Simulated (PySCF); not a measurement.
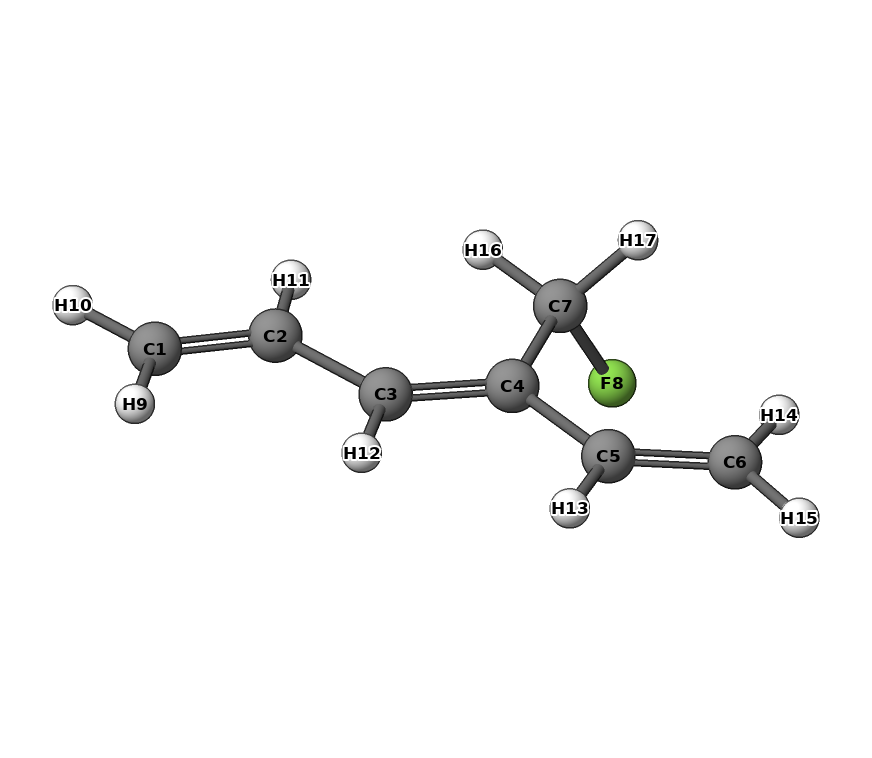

The questions are on isotropic NMR shieldings of the C atoms. Geometry: an end point of a reaction path computed with GFN2-xTB. Level of theory: GIAO PBE0/pcSseg-1 NMR shielding, non-relativistic, gas phase (PySCF 2.14.0).

> Which C atom is the most shielded (lowest chemical shift)?

C7 (107.9 ppm).

> Which C atom is the least shielded (highest chemical shift)?

C5 (40.6 ppm).

> How wide is the range of C shifts?

67.3 ppm.

List the isotropic NMR shieldings of the C atoms.

| atom | σ (ppm) |
| --- | --- |
| C1 | 57.2 |
| C2 | 47.4 |
| C3 | 43.0 |
| C4 | 44.5 |
| C5 | 40.6 |
| C6 | 62.5 |
| C7 | 107.9 |

Run time: the PBE0/pcSseg-1 NMR shielding run behind this (17 atoms in its input) took 21 s of wall time on one thread of Intel Xeon Platinum 8581C, with a peak memory of 0.83 GiB. The host was shared with other jobs, which can slow a run.
